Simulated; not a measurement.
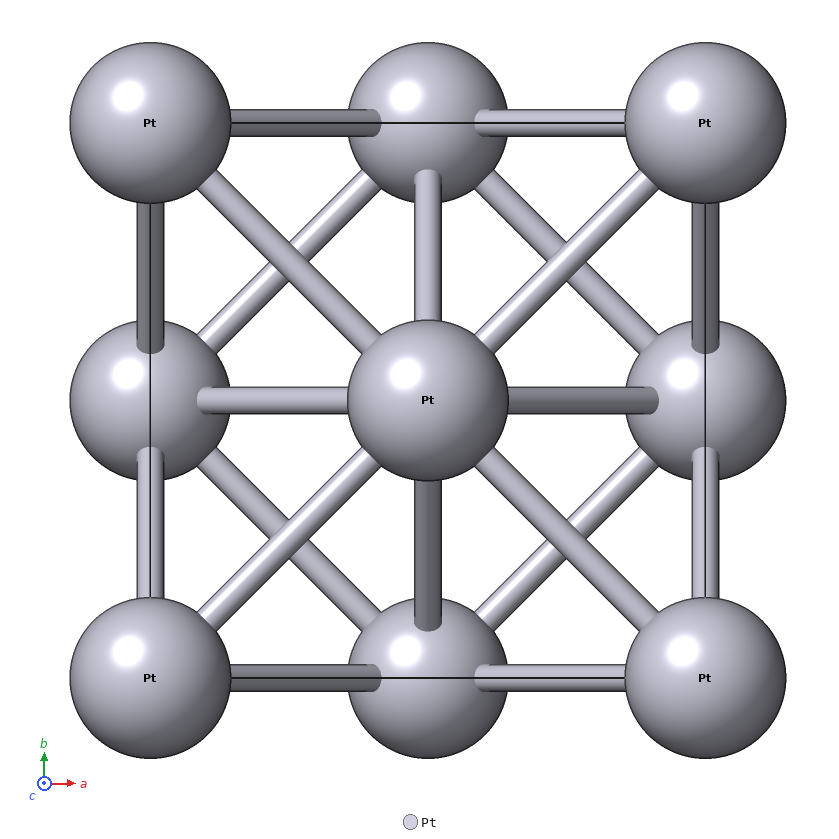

The figure gives a ball-and-stick picture of the atoms, viewed along the c axis. The wireframe shows the conventional unit cell.

The cell is given by a = 3.93 Å, b = 3.93 Å, c = 3.93 Å, α = 90.00°, β = 90.00°, γ = 90.00°.

Bond cut-offs: Pt–Pt up to 3.11 Å (cut-off distances).

The composition is Pt.

### What are the crystal system and the lattice centring?

Face-centred cubic.

### What kind of network do the bonds form?

The bonds build a three-dimensional framework.

The initial geometry was the standard structure of this element. The cell was then strained or its atoms displaced on purpose. A calculation with the program used it as input.

Run time: the HSE06 single point behind this took 14 s of wall time on 4 threads (processor not recorded). The program was a development build.
